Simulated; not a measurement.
GaAs: Wannier-function calculation

System: GaAs (Fm-3m, 2 atoms in the cell).
Method: maximally localised Wannier functions of PBE bands, plane waves, PAW, no spin polarisation.

The structure was built on a prototype by a generator. The geometry comes from this level: r2SCAN. It belongs to a series of runs on one base structure; here: anion p.

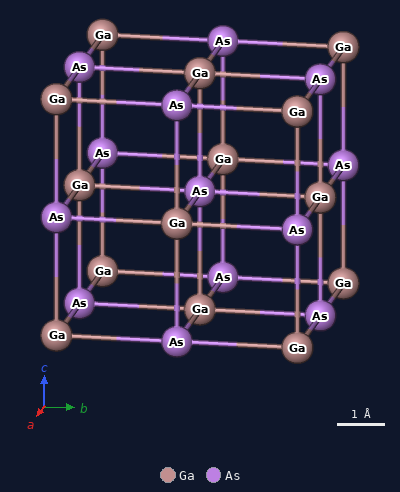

*The input geometry (ball-and-stick view of the cell 4 times as large as that of the calculation, set on its symmetry axes, seen slightly off an axis). An atom can appear more than once, as a periodic image.*

Near neighbours in the periodic cell (some may lie outside the picture): Ga has 6 As at 2.66 Å; As has 6 Ga at 2.66 Å.

The input
```yaml
crystal:
  lattice:
    - [0.0, 2.6645247173, 2.6645247173]
    - [2.6645247173, 0.0, 2.6645247173]
    - [2.6645247173, 2.6645247173, 0.0]
  atoms:
    - { symbol: Ga, position: [0.0, 0.0, 0.0] }
    - { symbol: As, position: [0.5, 0.5, 0.5] }
kpoints:
  mp_grid: { grid: [6, 6, 6] }
  band_path:
    path:
      - [[0.0, 0.0, 0.0], [0.5, 1.195187832143e-35, 0.5], [0.625, 0.25, 0.625]]
      - [[0.375, 0.375, 0.75], [0.0, 0.0, 0.0], [0.5, 0.5, 0.5], [0.5, 0.25, 0.75], [0.5, 1.195187832143e-35, 0.5]]
    npoints: 10
hamiltonian:
  xc: pbe
scf:
  occupations: { method: fermi_dirac, width: 0.02 }
  n_extra_bands: 6
output:
  forces: false
  stress: false
  eigenvalues: true
  wannier:
    kmesh: [6, 6, 6]
    projections: [{ species: As, l: p, shell: 4 }]
    minimise: true
    write_hr: true
    conv_tol: 1.0e-08
    max_iter: 3000
```

File wannier.win
```
! dft wannier90 interface
! projections by site (counted from 0) and shell: 1 4P
! states of the run's bands (counted from 1): combinations of 12-15
! their least projectability: 0.5397
num_bands = 3
num_wann  = 3
num_iter  = 2000
conv_tol = 1e-8
conv_window = 5
guiding_centres = true
write_hr = true

begin unit_cell_cart
Ang
                      0.0             2.6645247173             2.6645247173
             2.6645247173                      0.0             2.6645247173
             2.6645247173             2.6645247173                      0.0
end unit_cell_cart

begin atoms_frac
Ga                       0.0                      0.0                      0.0
As                       0.5                      0.5                      0.5
end atoms_frac

mp_grid = 6 6 6
```

Hardware: 4 threads of Arm Neoverse V2, 24 GiB of memory available, shared host.

Launched with:
```bash
dft run input.yaml --threads 4 --pin off --max-ram 3686MiB --backend cpu --events-out ev --progress --plain --runs-dir out
```

What the program printed
```
scf.n_extra_bands = 6 over 14 filled bands (N_el = 28.0): the run solves 20 bands
Engine: dft, aarch64-unknown-linux-gnu
Pseudopotentials: kind: paw
Pseudopotential: Ga, paw, valence charge 13, recommended cutoff 420 eV (normal), Ga.paw
Pseudopotential: As, paw, valence charge 15, recommended cutoff 420 eV (normal), As.paw
Functional definition: PBE
  parameter kappa = 0.804
  parameter beta = 0.06672455060314922
  exchange = pbe_x(kappa = kappa, mu = beta*pi^2/3)
  correlation = pbe_c(beta = beta)
Crystal: 2 atoms, lattice volume = 37.835 Å³
Basis set: ecut = 420 eV, 725 PW (Γ)
Bands: 20, of which v1, the nominal top of the filled ones, is band 14 counted from 1 (13 counted from 0)
Symmetry: 48 space group operations
Space group: Fm-3m (ITA 225), of the structure as read, at distance tolerance 3.4e-5 Å
k-points: 16 of 216
Non-local potential: Ga, projectors of the file, l = 0: 2, l = 1: 2, l = 2: 3, l = 3: 1
Non-local potential: As, projectors of the file, l = 0: 2, l = 1: 2, l = 2: 3, l = 3: 1
PAW form: soft (Blöchl's): semilocal exchange-correlation on the pseudo side does not see the compensation charge
PAW one-centre angular grid: Ga, 590 points (default); XC on 64 Gauss nodes
PAW one-centre angular grid: As, 590 points (default); XC on 64 Gauss nodes
Initial density: superposition of atomic densities (neutral atoms: chi_scale 0, normalization atom), corrected by the library's trained network
Initial wavefunctions: pseudopotential atomic-orbital guess
Functional: x = pbe(κ = 0.804, μ = 0.2195149727645171), c = pbe(β = 0.06672455060314922)
SCF iter   1: F=—  HF=-8639.198812 eV  |F-HF|=—  |Δ(HF+E_count)|=         —  Δρ=6.59e-4  dr2=1.69e-4  ethr=1.77e-3  ⟨swp⟩=6.0  Hψ=1475  notcnv=0  defer=1
preconditioner: auto → none  [insulator: Δε(μ)=0.074 eV  Ē_g=17.461 eV  σ=0.020 eV  W_gap=0.69  n_scr=14 (ndim 8)  ℏωp=25.6 eV  f_vac=0.000  D(μ)=1.71/eV (n_scr^D=14)  ε∞_Penn≈3.2]
SCF iter   2: F=—  HF=-8639.198422 eV  |F-HF|=—  |Δ(HF+E_count)|=   3.90e-4  Δρ=3.43e-4  dr2=3.30e-5  ethr=6.05e-7  ⟨swp⟩=2.2  Hψ=634  notcnv=0  defer=9
SCF iter   3: F=—  HF=-8639.198453 eV  |F-HF|=—  |Δ(HF+E_count)|=   3.11e-5  Δρ=1.21e-4  dr2=2.90e-6  ethr=1.18e-7  ⟨swp⟩=2.0  Hψ=522  notcnv=0  defer=9
SCF iter   4: F=—  HF=-8639.198462 eV  |F-HF|=—  |Δ(HF+E_count)|=   8.46e-6  Δρ=3.36e-5  dr2=1.73e-7  ethr=1.03e-8  ⟨swp⟩=2.0  Hψ=522  notcnv=0  defer=9
iter 5 did not close the SCF: its close was put off for the readings that it lacked (scf_convergence_deferred on its scf_iter line)
SCF iter   5: F=-8639.198462 eV  HF=-8639.198462 eV  |F-HF|=5.77e-9  |Δ(HF+E_count)|=   5.51e-7  Δρ=1.01e-5  dr2=2.43e-8  ethr=6.19e-10  ⟨swp⟩=2.4  Hψ=497  notcnv=0  defer=9
SCF iter   6: F=-8639.198462 eV  HF=-8639.198462 eV  |F-HF|=7.62e-10  |Δ(HF+E_count)|=   2.13e-8  Δρ=4.32e-6  dr2=2.84e-9  ethr=8.67e-11  ⟨swp⟩=3.9  Hψ=1092  notcnv=0
SCF 1 converged in 6 iterations: F = -8639.198462 eV  dr2 = 2.84e-9
  greatest PAW one-centre occupation: 0.999 electrons in one spin orbital (limit 2), on the As atom at site 1 (counted from 0), in its partial waves of l = 2
NSCF: frozen V_eff on 62 k-points
NSCF: frozen V_eff on 19 k-points
the Wannier pass solved 19 of the 216 points of its mesh, and has the states at the others by symmetry: states obtained by the crystal's operations at points that were solved too leave a residual of 2.37e-13 eV (read by the count's bands and the next), within 4.17e-6 eV
NSCF: frozen V_eff on 19 k-points
the Wannier pass solved 19 of the 216 points of its mesh, and has the states at the others by symmetry: states obtained by the crystal's operations at points that were solved too leave a residual of 2.46e-13 eV (read by the count's bands and the next), within 4.17e-6 eV
SCF converged after 6 iterations
Free energy (F): -8639.198462 eV
Harris-Foulkes:  -8639.198462 eV  (|F-HF|=7.62e-10)
Internal energy: -8639.196163 eV  (E = F + TS)
E sigma→0 (E₀):  -8639.197313 eV
Entropy (-TS):   -0.002299 eV (-1.150 meV/atom)
Fermi energy:    10.778514 eV
--- Per-component energies (eV) ---
  E_band       = -245.138907
  E_kinetic    = 218.795692
  E_local      = -3348.148688  (includes V_loc(G=0)·N_el)
  E_nonlocal   = -246.187078
  E_hartree    = 1723.240097
  E_xc         = -148.500930
  E_vxc        = -137.507912  (∫ρ·V_xc dr)
  E_paw        = -3823.615206  (= ΣΔE_a)
  E_vpaw       = -178.572834  (= ΣTr[D̂ρ^β])
  E_aug_tail   = -0.000148  (compensation charges beyond the density's cutoff)
  E_ewald      = -3014.779901
  E_smearing   = -0.002299  (= −TS)
  E_closure    = 0.000000  (closes the sum)
  Σ components = -8639.198462   (vs F -8639.198462, Δ=0.00e0)
--- Band table (eV; the first three rows and the last of 16) ---
  k-point 0: bands = ["-24.6443", "-24.6443", "-24.6371", "-24.6371", "-24.6371", "-4.1846", "-4.1846", "-4.1664", "-4.1664", "-4.1664", "-2.6698", "10.7274", "10.7274", "10.7274", "10.8500", "18.0210", "18.0210", "18.0210", "18.4389", "18.4389"]
  k-point 1: bands = ["-24.6443", "-24.6443", "-24.6369", "-24.6366", "-24.6366", "-4.1926", "-4.1926", "-4.1678", "-4.1591", "-4.1591", "-2.2889", "7.5971", "10.7120", "10.7120", "13.0107", "16.4627", "16.4627", "16.8208", "18.4770", "18.9478"]
  k-point 2: bands = ["-24.6443", "-24.6443", "-24.6365", "-24.6355", "-24.6355", "-4.2107", "-4.2107", "-4.1726", "-4.1421", "-4.1421", "-1.2267", "4.5519", "10.8020", "10.8020", "13.4444", "14.4615", "14.4615", "15.6004", "20.3876", "21.2735"]
  k-point 15: bands = ["-24.6455", "-24.6431", "-24.6371", "-24.6346", "-24.6334", "-4.3356", "-4.1842", "-4.1748", "-4.1384", "-4.1179", "0.7667", "5.2048", "5.5369", "6.9522", "11.4486", "16.3443", "16.7596", "20.6029", "21.5831", "23.3252"]
Wannier search: line search 1 of at most 3000: gauge-dependent spread (as the search counts it) 0.4138432 Å², largest recent change 3.5e-2 Å² and fall left 7.4e-6 Å² against conv_tol 1.0e-8 Å², 0 stops escaped
```

File wannier.spreads.toml
```
omega_i_ang2 = 10.375129443036386
omega_d_ang2 = 0.000000000000000000000000013906623728194328
omega_od_ang2 = 0.30415708572220895
omega_total_ang2 = 10.679286528758595
least_projectability = 0.5396878341051288
b_vectors_match_mmn = true
n_iter = 29
converged = true
rejected_fitted_steps = 0

[[wannier]]
r = [2.6645247172999986, 2.664524717300007, 2.6645247173]
spread = 3.5597621027918898

[[wannier]]
r = [2.664524717300001, 2.664524717299999, 2.664524717299998]
spread = 3.559762195335658

[[wannier]]
r = [2.664524717299999, 2.664524717300001, 2.6645247173000066]
spread = 3.55976223063087

[[curvature_check]]
after_line_search = 7
omega_tilde_before_ang2 = 0.41383451430736234
krylov_steps = 31
lowest_ritz_value_ang2 = -0.24799760729720569
residual_ang2 = 3.899214390578618e-10
settled = true
first_negative_step = 3
curvature_along_ang2 = -0.2479976072614385
angle_rad = 0.8361941922965007
omega_tilde_after_ang2 = 0.3515046651021303
outcome = "escaped"

[[curvature_check]]
after_line_search = 29
omega_tilde_before_ang2 = 0.30415708572220895
krylov_steps = 20
lowest_ritz_value_ang2 = 0.0546108129905053
residual_ang2 = 4.654612667837822e-10
settled = true
outcome = "no-negative-curvature"
```

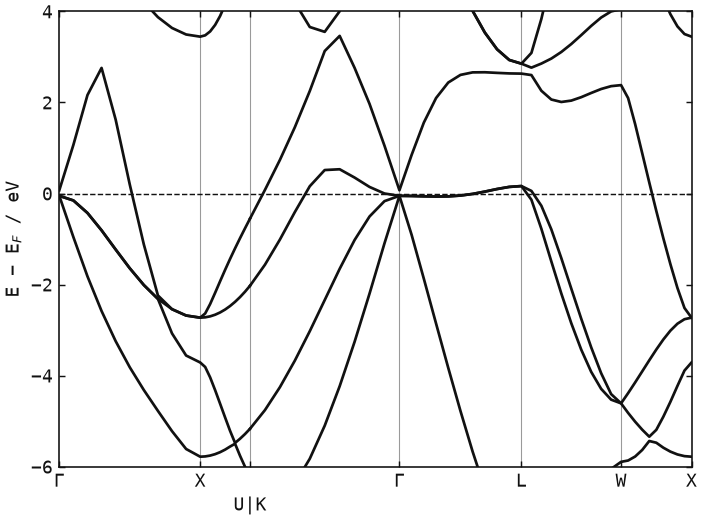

*Band structure along Γ–X–U|K–Γ–L–W–X, with energies from the Fermi level.*

Bands cross the Fermi level: a metal at this level of theory.

Results in brief

```csv
quantity,value
outcome,converged
space group (tolerance 0.01 Å),Fm-3m (225)
electrons treated,28
free energy,−8639.1985 eV
total spread of the Wannier functions,10.679 Å²
Fermi energy,10.779 eV
band gap,none (metallic)
wall time,1.3 s (CPU time 4.5 s)
peak memory,0.22 GiB
```
